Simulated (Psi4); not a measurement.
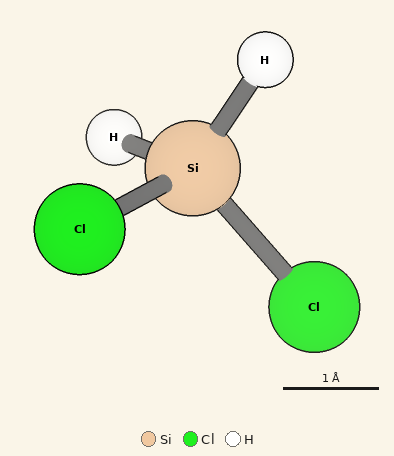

The structure (ball-and-stick view, seen at a tilt).

# Field calculation of SiH$_{2}$Cl$_{2}$

System: SiH$_{2}$Cl$_{2}$.
Method: ACPF/6-311+G**, RHF, in an applied electric field (Psi4 1.11).

The geometry comes from this level: GFN2-xTB.

**Input (run.py)**
```python
import psi4

psi4.set_memory('1600 MB')
psi4.set_num_threads(1)
psi4.set_output_file('psi4.out', False)

with open('cl2h2si.xyz') as f:
    atoms = ''.join(f.readlines()[2:])
mol = psi4.geometry('0 1\n' + atoms + 'symmetry c1\nno_reorient\nno_com')

psi4.set_options({
    'basis': '6-311+G**',
    'reference': 'rhf',
    'scf_type': 'df',
    'freeze_core': True,
    'perturb_h': True,
    'perturb_with': 'dipole',
    'perturb_dipole': [-0.0, -0.0, -0.01],
})

e_tot = psi4.energy("acpf")
print('E =', round(e_tot, 9))
for k, v in sorted(psi4.core.scalar_variables().items()):
    print(f'{k:45s} {v:18.10f}')
```

**File cl2h2si.xyz**
```
5
Cl2H2Si
Si    -0.114410     0.000100    -0.080100
Cl    -0.106910    -0.020950     1.929170
Cl     1.776060     0.014740    -0.761640
H     -0.781060     1.211900    -0.531030
H     -0.773670    -1.205780    -0.556400
```

Machine: 1 thread of Intel Xeon (Sapphire Rapids), 64 GiB of memory available, shared host.

Run as:
```bash
python run.py
```

**The program's output**
```
Psi4 1.11 release

   => Loading Basis Set <=

    Name: 6-311+G**
    Role: ORBITAL
    Keyword: BASIS

         ---------------------------------------------------------
                                   SCF
                              RHF Reference
                        1 Threads,   1525 MiB Core
         ---------------------------------------------------------

  ==> Geometry <==

    Molecular point group: c1
    Full point group: C1

    Geometry (in Angstrom), charge = 0, multiplicity = 1:

       Center              X                  Y                   Z               Mass
    ------------   -----------------  -----------------  -----------------  -----------------
         SI          -0.114410000000     0.000100000000    -0.080100000000    27.976926534650
         CL          -0.106910000000    -0.020950000000     1.929170000000    34.968852682000
         CL           1.776060000000     0.014740000000    -0.761640000000    34.968852682000
         H           -0.781060000000     1.211900000000    -0.531030000000     1.007825032230
         H           -0.773670000000    -1.205780000000    -0.556400000000     1.007825032230

  Running in c1 symmetry.

  Rotational constants: A =      0.21653  B =      0.08800  C =      0.06397 [cm^-1]
  Rotational constants: A =   6491.50967  B =   2638.28733  C =   1917.82756 [MHz]
  Nuclear repulsion =  194.683181800649578

  Charge       = 0
  Multiplicity = 1
  Electrons    = 50
  Nalpha       = 25
  Nbeta        = 25

  ==> Algorithm <==

  SCF Algorithm Type is DF.
  DIIS enabled.
  MOM disabled.
  Fractional occupation disabled.
  Guess Type is SAD.
  Energy threshold   = 1.00e-08
  Density threshold  = 1.00e-08
  Integral threshold = 1.00e-12

  ==> Primary Basis <==

  Basis Set: 6-311+G**
    Blend: 6-311+G**
    Number of shells: 50
    Number of basis functions: 102
    Number of Cartesian functions: 105
    Spherical Harmonics?: true
    Max angular momentum: 2

   => Loading Basis Set <=

    Name: (6-311+G** AUX)
    Role: JKFIT
    Keyword: DF_BASIS_SCF

  ==> Integral Setup <==

  DFHelper Memory: AOs need 0.041 GiB; user supplied 1.118 GiB.
  SCF_SUBTYPE=INCORE selected. In-core MEM_DF algorithm will be used.
  Using in-core AOs.

  ==> MemDFJK: Density-Fitted J/K Matrices <==

    J tasked:                   Yes
    K tasked:                   Yes
    wK tasked:                   No
    Memory [MiB]:              1144
    Algorithm:                 Core
    Schwarz Cutoff:           1E-12
    Mask sparsity (%):       5.0173
    Fitting Condition:        1E-10

   => Auxiliary Basis Set <=

  Basis Set: (6-311+G** AUX)
    Blend: HEAVY-AUG-CC-PVTZ-JKFIT
    Number of shells: 146
    Number of basis functions: 498
    Number of Cartesian functions: 610
    Spherical Harmonics?: true
    Max angular momentum: 4

  Perturbing V by -0.010000 mu(z).
  Minimum eigenvalue in the overlap matrix is 2.7999921034E-03.
  Reciprocal condition number of the overlap matrix is 4.0902968266E-04.
    Using symmetric orthogonalization.

  ==> Pre-Iterations <==

  SCF Guess: Superposition of Atomic Densities via on-the-fly atomic UHF (no occupation information).

   -------------------------
    Irrep   Nso     Nmo
   -------------------------
     A        102     102
   -------------------------
    Total     102     102
   -------------------------

  ==> Iterations <==

                           Total Energy        Delta E     RMS |[F,P]|

   @DF-RHF iter SAD: -1209.01744275115539   -1.20902e+03   0.00000e+00
   @DF-RHF iter   1: -1209.18520827924863   -1.67766e-01   2.36062e-03 DIIS/ADIIS
   @DF-RHF iter   2: -1209.20999566807200   -2.47874e-02   7.30281e-04 DIIS/ADIIS
   @DF-RHF iter   3: -1209.21294466719792   -2.94900e-03   1.85509e-04 DIIS/ADIIS
   @DF-RHF iter   4: -1209.21331462531089   -3.69958e-04   5.15713e-05 DIIS
   @DF-RHF iter   5: -1209.21334248948915   -2.78642e-05   9.79937e-06 DIIS
   @DF-RHF iter   6: -1209.21334400735395   -1.51786e-06   2.19006e-06 DIIS
   @DF-RHF iter   7: -1209.21334407357017   -6.62162e-08   6.25376e-07 DIIS
   @DF-RHF iter   8: -1209.21334407938775   -5.81758e-09   1.27055e-07 DIIS
   @DF-RHF iter   9: -1209.21334407966378   -2.76032e-10   2.39782e-08 DIIS
   @DF-RHF iter  10: -1209.21334407966947   -5.68434e-12   7.37863e-09 DIIS
  Energy and wave function converged.

  ==> Post-Iterations <==

    Orbital Energies [Eh]
    ---------------------

    Doubly Occupied:

       1A   -104.850996     2A   -104.822616     3A    -68.865769
       4A    -10.579982     5A    -10.550728     6A     -8.048091
       7A     -8.045577     8A     -8.045517     9A     -8.018760
      10A     -8.016100    11A     -8.016029    12A     -6.208315
      13A     -4.316302    14A     -4.315239    15A     -4.314297
      16A     -1.138746    17A     -1.094186    18A     -0.738859
      19A     -0.573967    20A     -0.571689    21A     -0.553994
      22A     -0.485606    23A     -0.483679    24A     -0.455668
      25A     -0.448580

    Virtual:

      26A      0.017607    27A      0.050301    28A      0.066644
      29A      0.077245    30A      0.108380    31A      0.134588
      32A      0.134708    33A      0.155768    34A      0.168366
      35A      0.175586    36A      0.182665    37A      0.198999
      38A      0.212734    39A      0.223619    40A      0.237993
      41A      0.259903    42A      0.344853    43A      0.345534
      44A      0.387401    45A      0.493896    46A      0.521629
      47A      0.536131    48A      0.576415    49A      0.587877
      50A      0.589601    51A      0.634480    52A      0.660771
      53A      0.667823    54A      0.694551    55A      0.720874
      56A      0.887756    57A      0.964755    58A      1.025552
      59A      1.118753    60A      1.126728    61A      1.133976
      62A      1.147836    63A      1.153942    64A      1.164828
      65A      1.188153    66A      1.192414    67A      1.209848
      68A      1.295344    69A      1.435423    70A      1.473640
      71A      1.486882    72A      1.587073    73A      1.625147
      74A      1.668355    75A      1.718103    76A      1.822545
      77A      1.866688    78A      2.244682    79A      2.411162
      80A      2.613270    81A      2.615889    82A      2.645976
      83A      2.648401    84A      2.768388    85A      2.797273
      86A      2.939473    87A      2.946657    88A      6.057631
      89A     10.355637    90A     10.403988    91A     12.198634
      92A     12.207960    93A     12.265744    94A     26.685404
      95A     26.719075    96A     26.751190    97A     26.751603
      98A     27.060168    99A     27.143093   100A    143.844637
     101A    219.211448   102A    219.266864

    Final Occupation by Irrep:
              A
    DOCC [    25 ]
    NA   [    25 ]
    NB   [    25 ]

  @DF-RHF Final Energy: -1209.21334407966947

   => Energetics <=

    Nuclear Repulsion Energy =            194.6831818006495780
    One-Electron Energy =               -2060.6744573857972682
    Two-Electron Energy =                 656.7779315054781364
    Total Energy =                      -1209.2133440796694686

Computation Completed

Properties will be evaluated at   0.000000,   0.000000,   0.000000 [a0]

Properties computed using the SCF density matrix

 Multipole Moments:

 ------------------------------------------------------------------------------------
     Multipole            Electronic (a.u.)      Nuclear  (a.u.)        Total (a.u.)
 ------------------------------------------------------------------------------------

 L = 1.  Multiply by 2.5417464519 to convert [e a0] to [Debye]
 Dipole X            :        -48.2377214           47.6571543           -0.5805670
 Dipole Y            :          0.1851735           -0.1852876           -0.0001142
 Dipole Z            :        -33.2761409           33.3332193            0.0570784
 Magnitude           :                                                    0.5833661

 ------------------------------------------------------------------------------------

	total time  =          2 seconds =       0.03 minutes
 MINTS: Wrapper to libmints.

   Calculation information:
      Number of threads:                 1
      Number of atoms:                   5
      Number of AO shells:              50
      Number of SO shells:              50
      Number of primitives:             89
      Number of atomic orbitals:       105
      Number of basis functions:       102

      Number of irreps:                  1
      Integral cutoff                 1.00e-12
      Number of functions per irrep: [ 102 ]

 OEINTS: Overlap, kinetic, potential, dipole, and quadrupole integrals
         stored in file 35.

      Computing two-electron integrals...done
      Computed 11087100 non-zero two-electron integrals.
        Stored in file 33.

        ==> Transform all two-electron integrals <==

	Presorting SO-basis two-electron integrals.
	Sorting File: SO Ints (nn|nn) nbuckets = 1
	Constructing frozen core operators
	Starting first half-transformation.
	Sorting half-transformed integrals.
	First half integral transformation complete.
	Starting second half-transformation.
	Two-electron integral transformation complete.

	total time  =          3 seconds =       0.05 minutes

        **********************************************************
        *                                                        *
        *                   CCSD Integral Sort                   *
        *                                                        *
        **********************************************************

        CC integral sort will use                    412.81 mb

        Number of (ab|cd) temporary files:                2
        Number of (ab|ci) temporary files:                3
        Starting temporary file number:                 270

        Initial sort........done.

        Sort (IJ|KL)........done.
        Sort (IJ|KA) 1/2....done.
        Sort (IJ|KA) 2/2....done.
        Sort (IA|JB)........done.
        Sort (IJ|AB)........done.
        Sort (IA|BC) 1/3....done.
        Sort (IA|BC) 2/3....done.
        Sort (IA|BC) 3/3....done.
        Sort (AB|CD) 1/2....done.
        Sort (AB|CD) 2/2....done.

	total time  =          2 seconds =       0.03 minutes

        *******************************************************
        *                                                     *
        *                        ACPF                         *
        *          Averaged Coupled Pair Functional           *
        *                                                     *
        *                                                     *
        *******************************************************

  ==> Input parameters <==

        Freeze core orbitals?                 yes
        Use frozen natural orbitals?           no
        r_convergence:                  1.000e-07
        e_convergence:                  1.000e-06
        Number of DIIS vectors:                 8
        Number of frozen core orbitals:        15
        Number of active occupied orbitals:    10
        Number of active virtual orbitals:     77
        Number of frozen virtual orbitals:      0

  ==> Memory <==

        available memory =                           1525.88 mb
        minimum memory requirements for QCISD =        13.69 mb
        (T) algorithm:                                  9.68 mb (low-memory)
        memory requirements for QCISD(T) =              9.68 mb

  ==> Define tiling <==

        v(ab,cd) diagrams will be evaluated in   1 blocks.
        v(ab,ci) diagrams will be evaluated in   1 blocks over ov2.
        v(ab,ci) diagrams will be evaluated in   1 blocks over ov.

  Allocate cpu memory (    82.49 mb).....done.
  Initialize cpu memory..................done.

  Begin ACPF iterations

   Iter  DIIS          Energy       d(Energy)          |d(T)|     time
      0   0 1   -0.3708072566    0.2966147522    0.3167606979        0
      1   1 1   -0.4001819712   -0.0293747145    0.0560351353        0
      2   2 1   -0.4113531462   -0.0111711751    0.0189407027        0
      3   3 1   -0.4127109839   -0.0013578377    0.0060679350        0
      4   4 1   -0.4128166686   -0.0001056847    0.0019099146        1
      5   5 1   -0.4128307795   -0.0000141109    0.0006183325        0
      6   6 1   -0.4128321382   -0.0000013587    0.0002175685        0
      7   7 1   -0.4128323186   -0.0000001804    0.0000774768        0
      8   8 1   -0.4128323403   -0.0000000217    0.0000276501        0
      9   8 2   -0.4128323431   -0.0000000028    0.0000095400        1
     10   8 3   -0.4128323435   -0.0000000003    0.0000034465        0
     11   8 4   -0.4128323435   -0.0000000000    0.0000010345        0
     12   8 5   -0.4128323435   -0.0000000000    0.0000003537        0
     13   8 6   -0.4128323435   -0.0000000000    0.0000001144        1
     14   8 7   -0.4128323435   -0.0000000000    0.0000000418        0

  ACPF iterations converged!

  ACPF variational energy:      -0.412832343500
  ACPF transition energy:       -0.412832344250

        OS SCS-MP2 correlation energy:          -0.337232780040
        SS SCS-MP2 correlation energy:          -0.029926646646
        SCS-MP2 correlation energy:             -0.367159426686
      * SCS-MP2 total energy:                -1209.580503506356

        OS MP2 correlation energy:              -0.281027316700
        SS MP2 correlation energy:              -0.089779939939
        MP2 correlation energy:                 -0.370807256639
      * MP2 total energy:                    -1209.584151336308

        OS ACPF correlation energy:             -0.325490635289
        SS ACPF correlation energy:             -0.087341708961
        ACPF correlation energy:                -0.412832343500
      * ACPF total energy:                   -1209.626176423170

  Total time for ACPF iterations:       1.84 s (user)
                                        1.06 s (system)
                                           3 s (total)

  Time per iteration:                   0.13 s (user)
                                        0.08 s (system)
                                        0.21 s (total)

	total time  =          3 seconds =       0.05 minutes
```

**Standard output**
```
E = -1209.626176423
ACPF CORRELATION ENERGY                            -0.4128323435
ACPF DOUBLES ENERGY                                -0.4128323443
ACPF OPPOSITE-SPIN CORRELATION ENERGY              -0.3254906353
ACPF SAME-SPIN CORRELATION ENERGY                  -0.0873417090
ACPF SINGLES ENERGY                                 0.0000000000
ACPF TOTAL ENERGY                               -1209.6261764232
CURRENT CORRELATION ENERGY                         -0.4128323435
CURRENT ENERGY                                  -1209.6261764232
CURRENT REFERENCE ENERGY                        -1209.2133440797
DD SOLVATION ENERGY                                 0.0000000000
HF KINETIC ENERGY                                1209.4214438065
HF POTENTIAL ENERGY                             -2418.6347878862
HF TOTAL ENERGY                                 -1209.2133440797
HF VIRIAL RATIO                                     1.9998279345
MP2 CORRELATION ENERGY                             -0.3708072566
MP2 DOUBLES ENERGY                                 -0.3708072566
MP2 OPPOSITE-SPIN CORRELATION ENERGY               -0.2810273167
MP2 SAME-SPIN CORRELATION ENERGY                   -0.0897799399
MP2 SINGLES ENERGY                                  0.0000000000
MP2 TOTAL ENERGY                                -1209.5841513363
NUCLEAR REPULSION ENERGY                          194.6831818006
ONE-ELECTRON ENERGY                             -2060.6744573858
PCM POLARIZATION ENERGY                             0.0000000000
PE ENERGY                                           0.0000000000
SCF ITERATION ENERGY                            -1209.2133440797
SCF ITERATIONS                                     10.0000000000
SCF TOTAL ENERGY                                -1209.2133440797
TWO-ELECTRON ENERGY                               656.7779315055
```

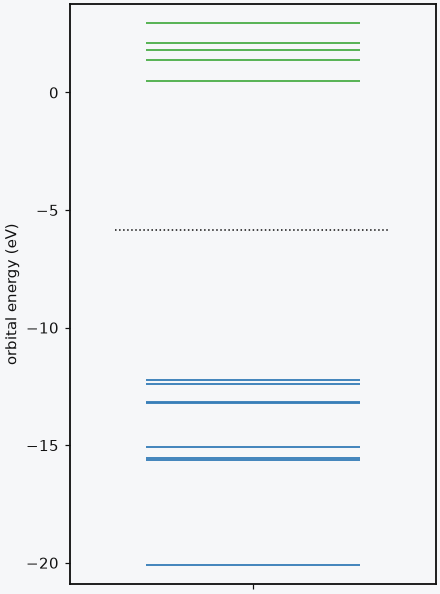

Orbital energies near the frontier; the dotted line parts filled from empty levels, and levels within 0.02 eV of each other stand side by side. Highest filled −12.21 eV, lowest empty 0.48 eV, 12.69 eV apart.

**Summary**

| quantity | value |
| --- | --- |
| outcome | converged |
| total energy | −1209.626176 hartree |
| SCF energy | −1209.213344 hartree |
| MP2 energy | −1209.584151 hartree |
| correlation energy | −0.412832 hartree |
| basis functions | 102 |
| HOMO | −12.21 eV |
| LUMO | 0.48 eV |
| wall time | 12 s |
| peak memory | 0.89 GiB |
